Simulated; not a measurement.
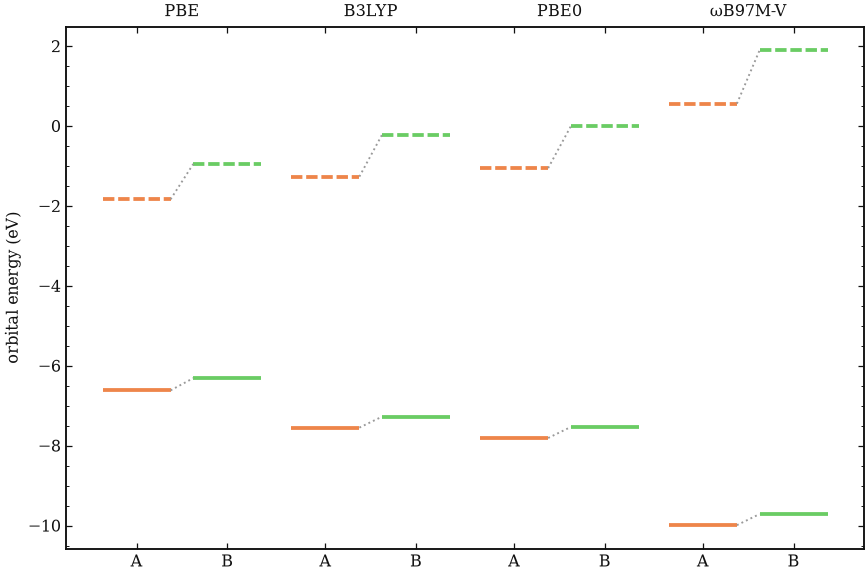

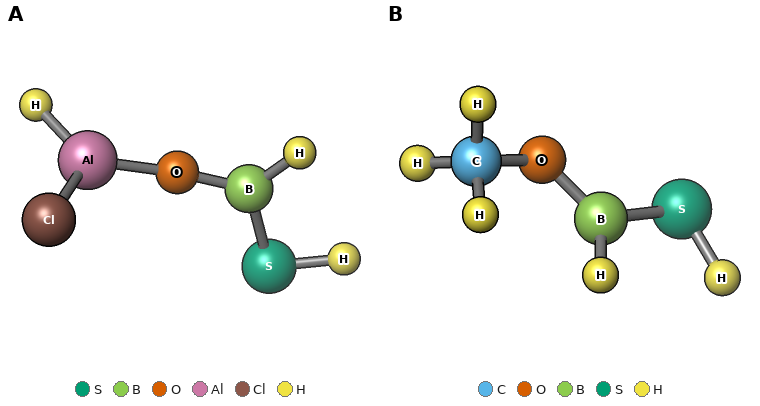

One change: A, AlBH₃SOCl (SMILES SB[O][AlH][Cl]), becomes B, CH₅BOS (SMILES COBS). AlHCl (bound through Al) on O is replaced by CH₃. HOMO (solid) and LUMO (dashed) computed in def2-TZVPP at PBE0-D4/def2-TZVP geometries, both minima by their frequencies, gas phase. Empty levels above zero depend strongly on the basis.

Q: What does the change do to HOMO and LUMO?

A: PBE: the HOMO rises by 0.31 eV, the LUMO rises by 0.88 eV, and the separation goes from 4.78 to 5.36 eV. B3LYP: the HOMO rises by 0.27 eV, the LUMO rises by 1.05 eV, and the separation goes from 6.28 to 7.06 eV. PBE0: the HOMO rises by 0.28 eV, the LUMO rises by 1.05 eV, and the separation goes from 6.75 to 7.53 eV. ωB97M-V: the HOMO rises by 0.28 eV, the LUMO rises by 1.34 eV, and the separation goes from 10.55 to 11.61 eV.

Q: Do the functionals agree on the effect?

A: They agree on the direction for both levels; the HOMO shift lies between 0.27 and 0.31 eV and the LUMO shift between 0.88 and 1.34 eV, while the separations themselves differ by up to 6.2 eV between functionals.

Known limits of this run: one conformer of each flexible molecule.
